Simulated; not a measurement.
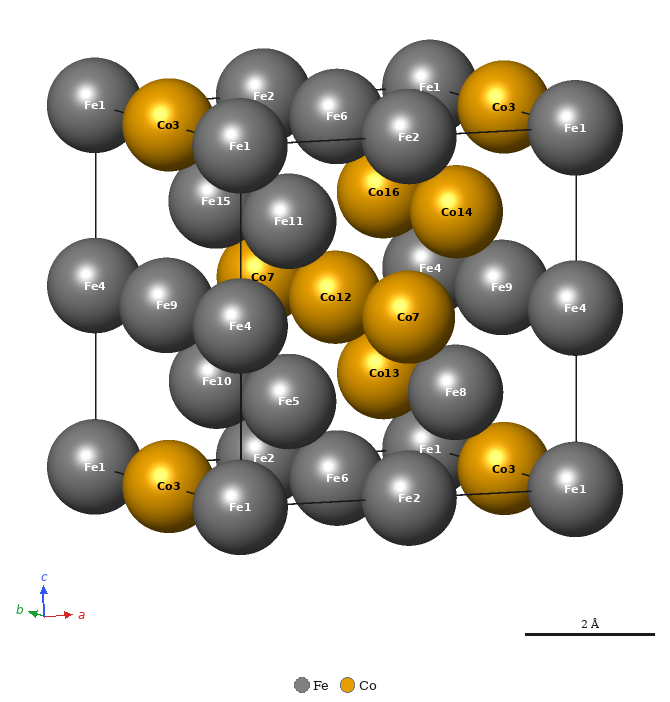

*The structure as given in the input (spheres-only view of the cell of the calculation, seen slightly off an axis; atoms are numbered from 1 in the order of the input).*

# Single-point calculation, with input and output: Fe₅Co₃

The run: single-point calculation of Fe₅Co₃ (16 atoms in the cell). Method and program: DFT PBE, scalar-relativistic, plane waves, PAW.

The structure was built on a prototype by a generator; it need not be a known phase.

**Input file**
```yaml
crystal:
  lattice:
    - [5.712467086, -0.0008816422, 0.0017436903]
    - [-0.0008816422, 5.6806283542, 0.0022657319]
    - [0.0017436903, 0.0022657319, 5.6904117704]
  atoms:
    - { symbol: Fe, position: [-0.0034007576, -0.0016114786, -0.001144324], spin: 2.89 }
    - { symbol: Fe, position: [0.5011040879, -0.0002139009, -0.0007749054], spin: 2.89 }
    - { symbol: Co, position: [0.0016255822, 0.4994149509, 0.0002879499], spin: 2.08 }
    - { symbol: Fe, position: [-0.0026803263, -0.0005676558, 0.5002305577], spin: 2.9 }
    - { symbol: Fe, position: [0.2506334794, 0.2505711876, 0.2507662386], spin: 2.9 }
    - { symbol: Fe, position: [0.5038376993, 0.5010165594, -0.0015498848], spin: 2.87 }
    - { symbol: Co, position: [0.4998329209, -0.0004540352, 0.4998012565], spin: 2.06 }
    - { symbol: Fe, position: [0.7491350017, 0.2517447357, 0.2512107757], spin: 2.87 }
    - { symbol: Fe, position: [-0.0044745769, 0.5012002501, 0.5012603659], spin: 2.88 }
    - { symbol: Fe, position: [0.2518890901, 0.7489641064, 0.2513788538], spin: 2.88 }
    - { symbol: Fe, position: [0.2515620423, 0.2511616304, 0.7491281382], spin: 2.87 }
    - { symbol: Co, position: [0.4980719203, 0.4992561312, 0.4991343719], spin: 2.06 }
    - { symbol: Co, position: [0.7508551646, 0.7505386286, 0.2497527592], spin: 2.07 }
    - { symbol: Co, position: [0.7510906703, 0.2498593049, 0.7508343985], spin: 2.07 }
    - { symbol: Fe, position: [0.2509597612, 0.7495992364, 0.7495199455], spin: 2.9 }
    - { symbol: Co, position: [0.7499582406, 0.7495203489, 0.7501635027], spin: 2.06 }
basis:
  ecutwfc: 420
kpoints:
  mp_grid: { grid: [6, 6, 6] }
  band_path: { path: [[0.0, 0.0, 0.0], [0.05, 0.0, 0.0]], npoints: 1 }
hamiltonian:
  xc: pbe
scf:
  occupations: { method: gaussian, width: 0.1 }
  n_extra_bands: 11
output:
  forces: true
  stress: true
  eigenvalues: true
  populations: true
magnetization:
  spin_polarized: true
```

Run as:
```bash
dft run input.yaml --threads 8 --pin off --max-ram 22528MiB --backend cpu --events-out ev --progress --plain --runs-dir out
```

**The program's output**
```
Error: inconsistent input (scf.n_extra_bands): n_bands = 142 cannot host the net starting moment |Σ_I m_I| = 41.2500 μB: with N_el = 262 the majority spin channel must hold (N_el + |M|)/2 = 151.6250 electrons at no more than one per band — at least 152 bands (142 bands cap the reachable moment at 2·n_bands − N_el = 22.0000 μB); raise scf.n_extra_bands until at least 152 bands are solved (omitted, it auto-derives to 182) or lower the seeds (crystal.atoms[].spin / magnetization.per_species / magnetization.initial_magnetization)
```

**What the run reported**

- outcome: refused by the program
- space group (tolerance 0.01 Å): P1 (1)
- hardware: 8 threads of Intel Xeon (Granite Rapids), 32 GiB of memory available, shared host

The program refused the input: “inconsistent input (scf.n_extra_bands): n_bands = 142 cannot host the net starting moment |Σ_I m_I| = 41.2500 μB: with N_el = 262 the majority spin channel must hold (N_el + |M|)/2 = 151.6250 electrons at no more than one per band — at least 152 bands (142 bands cap the reachable moment at 2·n_bands − N_el = 22.0000 μB) …”

Cost: the run behind this (16 atoms in its input) lasted 0.04 s of wall time on 8 threads of Intel Xeon 6975P-C (Granite Rapids). The machine was shared, and the program was a development build.
